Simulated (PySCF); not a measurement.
C8H14BN (SMILES CC#CCB(C)N=C(C)C)

Input

```
{"job": {"kind": "nmr", "xc": "PBE0", "basis": "pcSseg-1"}, "charge": 0, "multiplicity": 1}
C      3.898803    -1.692799    -0.181624
C      2.877548    -0.836913     0.390632
C      2.040685    -0.132759     0.882403
C      1.010444     0.719894     1.440387
B      0.013545     1.183329     0.259776
C      0.381328     2.444230    -0.641296
N     -1.108949     0.479302     0.048400
C     -2.106074    -0.233212    -0.171561
C     -3.438138     0.044973     0.466288
C     -2.049353    -1.418585    -1.093076
H      4.052508    -1.443607    -1.232278
H      4.842386    -1.564692     0.350248
H      3.594296    -2.737569    -0.109190
H      0.484589     0.163250     2.220269
H      1.490076     1.582491     1.909038
H     -0.299737     2.582231    -1.477492
H      0.365908     3.358207    -0.049702
H      1.388113     2.344146    -1.041270
H     -4.200327     0.167529    -0.301266
H     -3.730242    -0.794170     1.096021
H     -3.389810     0.945727     1.071881
H     -2.369754    -2.315990    -0.566489
H     -2.722100    -1.265043    -1.935595
H     -1.037480    -1.560203    -1.462390
```

Run with:

```sh
OMP_NUM_THREADS=1 python probes_run.py task.json out
```

Geometry: GFN2-xTB.

Level of theory: PBE0/pcSseg-1, SCF density, gas phase, non-relativistic in PySCF 2.14.0.

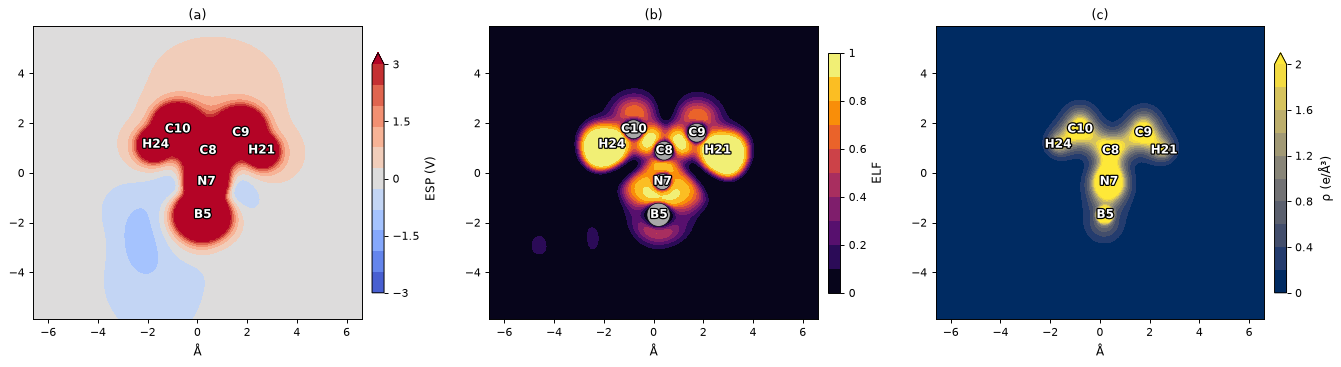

Figure 1. (a) electrostatic potential; (b) ELF; (c) total electron density on the plane of atoms C9, C8 and C10. Grey discs cover the atomic cores in the ELF map.

Interpret the plot.

Atoms in the plane: B, N, C and H. C–N (1.25 Å): ρ at the midpoint is about 2.8 e/Å³; the ELF peaks at about 0.90 between the atoms; a short, multiple covalent bond. B–N (1.34 Å): ρ is about 2.1 e/Å³ halfway; the ELF peaks at about 0.90 between the atoms (a polar covalent bond). C–H (1.09 Å): ρ is about 2 e/Å³ halfway; the ELF climbs to about 1 towards the hydrogen, as it does in any bond to H; an ordinary covalent bond to hydrogen. In this plane, outside the dense part of the molecule, the potential is most negative (−1.1 V) near C3, which lies off the plane.

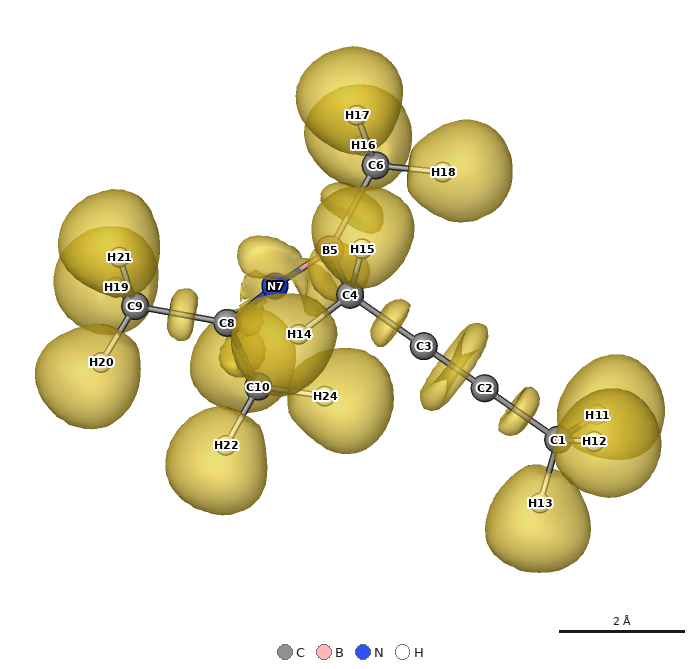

Figure 2. Isosurface of the electron localisation function at 0.85 (yellow), seen at a tilt. Core shells and regions of very low density are left out.

Where are the electrons localised?

The ELF exceeds this value in two regions between bonded B–C atoms (shared pairs), one region between bonded B–N atoms (shared pairs), five regions between bonded C–C atoms (shared pairs), one region between bonded C–N atoms (shared pairs) and 14 regions around hydrogen nuclei. Along the contacts the grid gives the following. C–C (1.20 Å): the ELF peaks at about 0.80 between the atoms; a multiple bond.

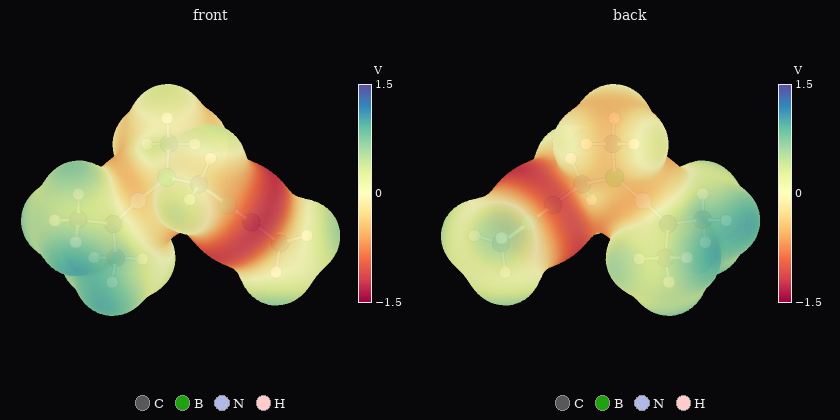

Figure 3. The molecular electrostatic potential painted on the density surface at 0.002 e/bohr³, seen from the front and from behind; the colour scale runs from red (negative) to blue (positive).

Where is the surface potential most negative and most positive?

The most negative region (about −1.2 V) lies over C2 and C3, the most positive (about +1.0 V) over H19, H20, H22 and H23.

What dipole moment does the calculation give?

Its dipole moment is 2.83 D.

Run time: the PBE0/pcSseg-1 NMR shielding run behind this (24 atoms in its input) took 2.1 min of wall time on one thread of Arm Neoverse N1, with a peak memory of 1.1 GiB. The host was shared with other jobs.
